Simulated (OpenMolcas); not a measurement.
Single-point calculation, with input and output: SiCl2 (charge +1)

The run: single-point calculation of SiCl2, charge +1, multiplicity 2. Method and program: HF/STO-3G, UHF (OpenMolcas 26.06).

The geometry is that of the parent species in another charge or spin state. The geometry comes from this level: GFN2-xTB.

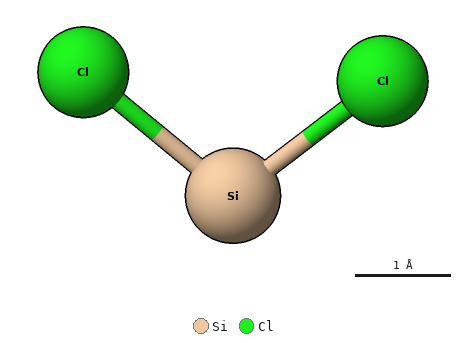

Figure 1. The input geometry (ball-and-stick view, seen at a tilt).

Input file:
```
* Cl2Si Hartree-Fock

&GATEWAY
 BASLIB
 $CurrDir
 COORD
 coord.xyz
 BASIS
 STO-3G
 GROUP
 NoSym

&SEWARD

&SCF
 UHF
 CHARGE
 1
 SPIN
 2
 SCRAMBLE
 0.25
 PRORBITALS
 1 1
```

File coord.xyz:
```
3

Si     0.005140    -0.006950    -0.869340
Cl     1.581630    -0.018940     0.444080
Cl    -1.586770     0.025890     0.425270
```

Machine: 1 thread of Intel Xeon (Granite Rapids), 192 GiB of memory available, shared host.

Command:
```bash
export MOLCAS_MEM=1860
pymolcas step1.input > step1.log
```

What the program printed:
```
--- Start Module: gateway ---

                                              &GATEWAY

                       available to each process: 1.9 GB of memory, 1 thread

 Basis Set     1 Label: SI.STO-3G
 Basis set is read from library:.
 basistype.tbl is not found

 Basis Set     2 Label: CL.STO-3G
 Basis set is read from library:.
 basistype.tbl is not found

++    Symmetry information:
      ---------------------

                    Character Table for C1

                             E
                    a        1  x, y, xy, Rz, z, xz, Ry, yz, Rx, I
--

++    Basis set information:
      ----------------------

      Basis set label: SI.STO-3G.........

      Electronic valence basis set:
      ------------------
      Associated Effective Charge  14.000000 au
      Associated Actual Charge     14.000000 au
      Nuclear Model: Point charge

      Shell  nPrim  nBasis  Cartesian Spherical Contaminant
         s       9       3        X
         p       6       2        X

      Basis set label: CL.STO-3G.........

      Electronic valence basis set:
      ------------------
      Associated Effective Charge  17.000000 au
      Associated Actual Charge     17.000000 au
      Nuclear Model: Point charge

      Shell  nPrim  nBasis  Cartesian Spherical Contaminant
         s       9       3        X
         p       6       2        X
--

++    Molecular structure info:
      -------------------------

                    ************************************************
                    **** Cartesian Coordinates / bohr, angstrom ****
                    ************************************************

     Center  Label                x              y              z                     x              y              z
        1      SI1              0.009713      -0.013134      -1.642815              0.005140      -0.006950      -0.869340
        2      CL2              2.988848      -0.035791       0.839190              1.581630      -0.018940       0.444080
        3      CL3             -2.998561       0.048925       0.803644             -1.586770       0.025890       0.425270

                    ***************************************
                    *    InterNuclear Distances / bohr    *
                    ***************************************

               1 SI1           2 CL2           3 CL3
    1 SI1      0.000000
    2 CL2      3.877641        0.000000
    3 CL3      3.877979        5.988113        0.000000

                    *******************************************
                    *    InterNuclear Distances / angstrom    *
                    *******************************************

               1 SI1           2 CL2           3 CL3
    1 SI1      0.000000
    2 CL2      2.051959        0.000000
    3 CL3      2.052138        3.168773        0.000000
--

            Nuclear Potential Energy            171.01197864 au

--- Stop Module: gateway /rc=_RC_ALL_IS_WELL_ ---

--- Start Module: seward ---

                                              &SEWARD

                       available to each process: 1.9 GB of memory, 1 thread

               SEWARD will generate:
                  Multipole Moment integrals up to order  2
                  Kinetic Energy integrals
                  Nuclear Attraction integrals (point charge)
                  One-Electron Hamiltonian integrals
                  Velocity integrals
                  Orbital angular momentum around ( -0.0007   0.0009   0.1173 )
                  Velocity quadrupole around ( -0.0007   0.0009   0.1173 )
                  Two-Electron Repulsion integrals

                   Integrals are discarded if absolute value <: 1.00E-14
                   Integral cutoff threshold is set to       <: 1.00E-16

            Nuclear Potential Energy            171.01197864 au

      Basis set specifications :
      Symmetry species         a
      Basis functions           27

--- Stop Module: seward /rc=_RC_ALL_IS_WELL_ ---

--- Start Module: scf ---

                                                &SCF

                       available to each process: 1.9 GB of memory, 1 thread

++    Input section:
      --------------

      Header of the integral files:

      Cartesian coordinates in angstrom:
      -----------------------------------------------------
      No.  Label        X            Y            Z
      -----------------------------------------------------
       1   SI1        0.00514000  -0.00695000  -0.86934000
       2   CL2        1.58163000  -0.01894000   0.44408000
       3   CL3       -1.58677000   0.02589000   0.42527000
      -----------------------------------------------------
      Nuclear repulsion energy =  171.01197864
--

++    Orbital specifications:
      -----------------------

      Symmetry species               1
                                     a
      Frozen orbitals                0
      Start temperature = 0.500
      End temperature   = 0.010
      Temperature Factor= 0.460
      Deleted orbitals               0
      Total number of orbitals      27
      Number of basis functions     27
--

      Molecular charge                           1.000

++    Optimization specifications:
      ----------------------------

      SCF Algorithm: Conventional USCF
      D(i)-D(i-1) density differences are used
      Number of density matrices in core                 5
      Maximum number of NDDO SCF iterations            400
      Maximum number of HF SCF iterations              400
      Threshold for SCF energy change             1.00E-09
      Threshold for density matrix                1.00E-04
      Threshold for Fock matrix                   1.50E-04
      Threshold for linear dependence             1.00E-09
      Threshold at which DIIS is turned on        1.50E-01
      Maximum depth in the DIIS procedure                5
      Maximum depth in the BFGS Hessian update          30
      Threshold at which QNR/C2DIIS is turned on  7.50E-02
      Threshold for Norm(delta) (QNR/C2DIIS)      1.00E-03
      All orbitals punched on: UHFORB
--

      Input vectors read from INPORB
      Orbital file label: *Guess orbitals
      Start orbitals are scrambled in order to introduce symmetry breaking

++ Convergence information
                               UHF SCF        iterations: Energy and convergence statistics

Iter     Tot. SCF        One-elec.       Two-elec.     Energy      Max Dij or  Max Fij      DNorm      TNorm      AccCon     Time
         Energy          Energy          Energy        Change      Delta Norm                                                in Sec.

 The total and one-electron energies are shifted by a value of      1000. a.u.

   1  -191.575934366  -982.853208334   620.265295324   0.00E+00    1.19E-01*   8.25E+00*    1.13E+01   1.43E+02   None         0.
   2  -192.964626174  -985.320736860   621.344132042  -1.39E+00*   4.53E-01*   5.87E-01*    3.80E+00   1.43E+02   EDIIS        0.
   3  -194.012671279  -983.995313092   618.970663168  -1.05E+00*   1.51E-01*   5.64E-02*    3.70E+00   1.43E+02   EDIIS        0.
   4  -194.403991164  -984.006778900   618.590809092  -3.91E-01*   1.51E-01*   6.28E-02*    1.62E+00   1.43E+02   EDIIS        0.
   5  -194.533624469  -983.823673982   618.278070869  -1.30E-01*   5.52E-02*   3.07E-02*    1.10E+00   1.43E+02   EDIIS        0.
   6  -194.545844673  -983.793930547   618.236107231  -1.22E-02*   7.06E-02*   1.47E-02*    3.59E-01   1.43E+02   EDIIS        0.
   7  -194.548564579  -983.800039847   618.239496624  -2.72E-03*   5.65E-02*   1.02E-02*    2.10E-01   1.43E+02   EDIIS        0.

       Fermi aufbau procedure completed!
      nOcc(alpha)=   24
      nOcc(beta) =   23

   8  -194.549947693  -983.815576209   618.253649872  -1.38E-03*   1.18E-02*   3.08E-02*    1.48E-01   1.43E+02   c2DIIS       0.
   9  -194.551690250  -983.846448375   618.282779481  -1.74E-03*   2.24E-02*   4.08E-03*    7.71E-02   1.43E+02   QNRc2DIIS    0.
  10  -194.551803500  -983.855607637   618.291825493  -1.13E-04*   3.50E-02*   1.60E-03*    4.23E-02   1.43E+02   QNRc2DIIS    0.
  11  -194.551880662  -983.859301339   618.295442033  -7.72E-05*   1.00E-02*   6.84E-04*    6.47E-02   1.43E+02   QNRc2DIIS    0.
  12  -194.551890826  -983.859366734   618.295497264  -1.02E-05*   1.66E-02*   5.91E-04*    1.79E-02   1.43E+02   QNRc2DIIS    0.
  13  -194.551902142  -983.858869763   618.294988978  -1.13E-05*   1.07E-03*   9.49E-05     2.97E-02   1.43E+02   QNRc2DIIS    0.
  14  -194.551902293  -983.859247604   618.295366667  -1.52E-07*   1.09E-03*   4.54E-05     1.97E-03   1.43E+02   QNRc2DIIS    0.
  15  -194.551902372  -983.859542271   618.295661256  -7.86E-08*   4.58E-04    2.21E-05     2.01E-03   1.43E+02   QNRc2DIIS    0.
  16  -194.551902384  -983.859439754   618.295558725  -1.24E-08*   1.98E-04    1.07E-05     8.17E-04   1.43E+02   QNRc2DIIS    0.
  17  -194.551902386  -983.859372906   618.295491876  -2.21E-09*   5.33E-05    3.61E-06     3.54E-04   1.43E+02   QNRc2DIIS    0.
  18  -194.551902387  -983.859378588   618.295497557  -2.33E-10    2.45E-05    1.49E-06     9.86E-05   1.43E+02   QNRc2DIIS    0.

       Convergence after  18 Iterations
--

 *****************************************************************************************************************************
 *                                             SCF/KS-DFT Program, Final results                                             *
 *                                                       Final Results                                                       *
 *****************************************************************************************************************************

::    Total SCF energy                              -1194.5519023867
      One-electron energy                           -1983.8593785876
      Two-electron energy                             618.2954975571
      Nuclear repulsion energy                        171.0119786438
      Kinetic energy (interpolated)                  1173.1492556825
      Virial theorem                                    1.0182437542
      Total spin, S(S+1)                                0.7682387665
      Total spin, S                                     0.5090781766
      Max non-diagonal density matrix element           0.0000141627
      Max non-diagonal Fock matrix element              0.0000017760

      All orbitals with orbital energies smaller than  E(LUMO)+0.5 are printed

++    Molecular orbitals:
      -------------------

      Title: UHF orbitals (alpha)

      Molecular orbitals for symmetry species 1: a

          Orbital            1         2         3         4         5         6         7         8         9        10
          Energy         -104.0027 -104.0027  -68.4743  -10.6809  -10.6808   -8.1289   -8.1288   -8.1180   -8.1179   -8.1178
          Occ. No.          1.0000    1.0000    1.0000    1.0000    1.0000    1.0000    1.0000    1.0000    1.0000    1.0000

          Orbital           11        12        13        14        15        16        17        18        19        20
          Energy           -8.1178   -6.4462   -4.4712   -4.4621   -4.4618   -1.3354   -1.2861   -0.9150   -0.7552   -0.7351
          Occ. No.          1.0000    1.0000    1.0000    1.0000    1.0000    1.0000    1.0000    1.0000    1.0000    1.0000

          Orbital           21        22        23        24        25        26        27
          Energy           -0.7060   -0.6657   -0.6562   -0.6438   -0.1792    0.0115    0.0369
          Occ. No.          1.0000    1.0000    1.0000    1.0000    0.0000    0.0000    0.0000

--

      All orbitals with orbital energies smaller than  E(LUMO)+0.5 are printed

++    Molecular orbitals:
      -------------------

      Title: UHF orbitals (beta)

      Molecular orbitals for symmetry species 1: a

          Orbital            1         2         3         4         5         6         7         8         9        10
          Energy         -104.0009 -104.0009  -68.4682  -10.6785  -10.6784   -8.1202   -8.1200   -8.1173   -8.1172   -8.1150
          Occ. No.          1.0000    1.0000    1.0000    1.0000    1.0000    1.0000    1.0000    1.0000    1.0000    1.0000

          Orbital           11        12        13        14        15        16        17        18        19        20
          Energy           -8.1147   -6.4347   -4.4607   -4.4570   -4.4491   -1.3140   -1.2636   -0.8516   -0.6992   -0.6919
          Occ. No.          1.0000    1.0000    1.0000    1.0000    1.0000    1.0000    1.0000    1.0000    1.0000    1.0000

          Orbital           21        22        23        24        25        26        27
          Energy           -0.6912   -0.6625   -0.6510   -0.2729   -0.1411    0.0686    0.0750
          Occ. No.          1.0000    1.0000    1.0000    0.0000    0.0000    0.0000    0.0000

--

++    Molecular charges:
      ------------------

      Mulliken charges per centre and basis function type
      ---------------------------------------------------

                            SI1                     CL2                     CL3
                     alpha        beta       alpha        beta       alpha        beta
      1s           2.8635      2.6172      2.9939      2.9979      2.9939      2.9979
      2px          1.2426      1.3104      1.8282      1.8096      1.8253      1.8046
      2pz          1.4684      1.0962      1.8906      1.6807      1.8936      1.6856
      2py          1.1211      1.1027      1.9395      1.9486      1.9395      1.9486
      Total        6.6955      6.1265      8.6522      8.4368      8.6523      8.4367
      Total             12.8221                 17.0890                 17.0889

      Charge            1.1779                 -0.0890                 -0.0889

      Total electronic charge=   47.000000

      Total            charge=    1.000000
--

++    Molecular orbitals:
      -------------------

      Title: Natural orbitals

      Molecular orbitals for symmetry species 1: a

          Orbital            1         2         3         4         5         6         7         8         9        10
          Energy         -104.0018 -104.0018  -68.4713  -10.6797  -10.6796   -8.1234   -8.1233   -8.1175   -8.1176   -8.1175
          Occ. No.          2.0000    2.0000    2.0000    2.0000    2.0000    2.0000    2.0000    2.0000    2.0000    2.0000

          Orbital           11        12        13        14        15        16        17        18        19        20
          Energy           -8.1173   -6.4403   -4.4603   -4.4549   -4.4601   -1.3152   -1.2675   -0.7852   -0.6617   -0.6641
          Occ. No.          2.0000    2.0000    2.0000    2.0000    2.0000    2.0000    2.0000    2.0000    2.0000    2.0000

          Orbital           21        22        23        24        25        26        27
          Energy           -0.7072   -0.7229   -0.8077   -0.4670    0.0513    0.0389   -0.1603
          Occ. No.          1.9996    1.9970    1.9943    1.0000    0.0057    0.0030    0.0004

--

++    Molecular properties:
      ---------------------

      Charge (e):
                      =    1.0000
      Dipole Moment (debye):
      Origin of the operator (angstrom)=   -0.0004    0.0005    0.0621
                   X=  3.2491E-02               Y= -4.3920E-02               Z= -5.4940E+00           Total=  5.4942E+00
      Center of Charge (angstrom)
                     X=    0.00639738               Y=   -0.00864756               Z=   -1.08172876
      Quadrupole Moment (debye*angstrom):
      Origin of the operator (angstrom)=   -0.0004    0.0005    0.0621
                  XX= -3.3626E+01              XY=  5.0269E-02              XZ= -4.5293E-02              YY= -3.0060E+01
                  YZ=  3.1845E-02              ZZ= -2.6115E+01
      In traceless form (debye*angstrom)
                  XX= -5.5382E+00              XY=  7.5403E-02              XZ= -6.7940E-02              YY= -1.8935E-01
                  YZ=  4.7767E-02              ZZ=  5.7275E+00
--

--- Stop Module: scf /rc=_RC_ALL_IS_WELL_ ---

.##################.
.# Happy landing! #.
.##################.

    Timing: Wall=1.17 User=0.81 System=0.32
```

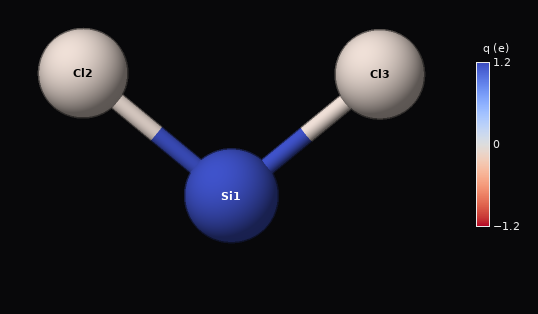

Figure 2. Mulliken charges, as the colour of each atom (ball-and-stick view, seen on its broad side; atoms are numbered from 1 in the order of the input). By element: Si +1.18 and Cl −0.09 e.

Summary:

| quantity | value |
| --- | --- |
| outcome | converged |
| total energy | −1194.551902 hartree |
| basis functions | 27 |
| ⟨S²⟩ | 0.768 |
| wall time | 1.4 s |
| peak memory | 0.37 GiB |
